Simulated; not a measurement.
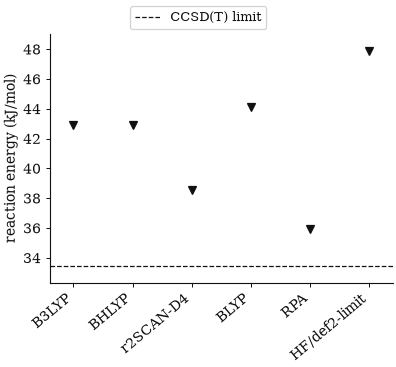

Electronic reaction energy of BSiH₃F₂ (B[SiH](F)F) + CH₄O (CO) → CH₆BFOSi (B[SiH](F)OC) + HF (F) (SMILES in brackets) at several levels (functionals in def2-TZVPP unless a basis is named), isolated molecules at PBE0-D4 triple-zeta geometries, minima by their frequencies, no zero-point or thermal terms. The line is frozen-core CCSD(T) at the basis limit (MP2 extrapolated from triple and quadruple zeta, plus CCSD(T) less MP2 in a smaller set). RPA holds a correlation term that converges slowly with the basis, so part of the distance to the limit is basis error. No dispersion term is added to B3LYP, BHLYP and BLYP.

### Which level comes closest to the line (CCSD(T) limit), and which misses most?

Closest RPA (36.0 kJ/mol), against 33.5 kJ/mol; farthest HF/def2-limit (47.9 kJ/mol).

### What range do the values span, the line included?

From 33.5 kJ/mol (CCSD(T) limit) to 47.9 kJ/mol (HF/def2-limit).

Known limits of this run: one conformer of each flexible molecule.
